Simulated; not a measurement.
```
atom    x (Å)    y (Å)    z (Å)
   B  -1.1532   0.4632  -0.1994
   N   1.4326  -0.6315   0.3864
  Cl  -1.5296  -0.5793  -1.5690
  Cl  -0.6328   2.1229  -0.4802
   H   0.8079  -0.7438   1.1918
   H  -1.4379   0.1073   0.9183
   H   1.5027   0.3682   0.1700
   H   1.0103  -1.1070  -0.4177
```

Theory: UKS PBE/def2-SVP.

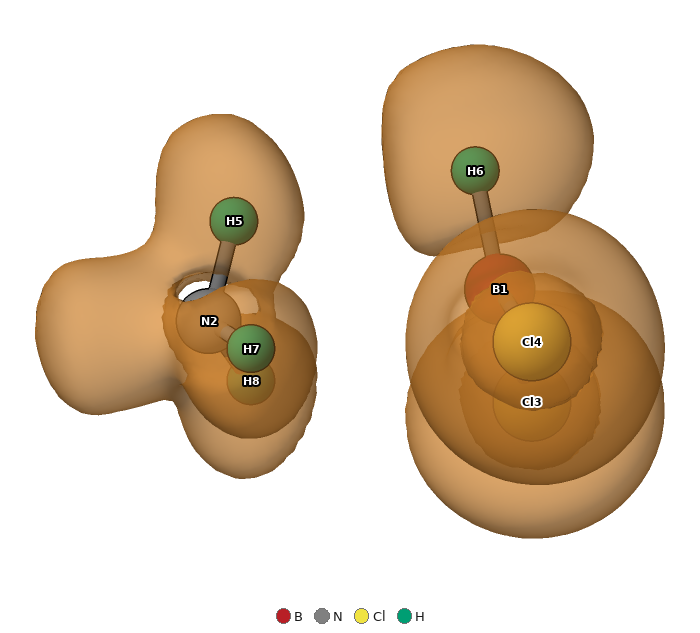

BCl2H···NH3. Isosurface of the electron localisation function at 0.75 (orange), seen from one side. Only the valence region is drawn (cores and ρ < 0.01 e/Å³ removed).

**Describe the localisation domains.**

The surface consists of one region around a hydrogen nucleus, two regions on Cl in which the atom's valence shell and bonds are merged and one joined region spread over several atoms (H, N), in which their bonds and any lone pairs are merged.

Values along some short contacts:
B1···N2 (2.87 Å): the ELF is about 0.10 at the midpoint. B–Cl (1.76 Å): the ELF peaks at about 0.90 between the atoms (a polar covalent bond).

The PBE/def2-SVP relaxation behind this (8 atoms in its input) took 17 s on 2 threads of Arm Neoverse V1, with a peak memory of 0.14 GiB. The host was shared, so the time is rough. The program was a development build.
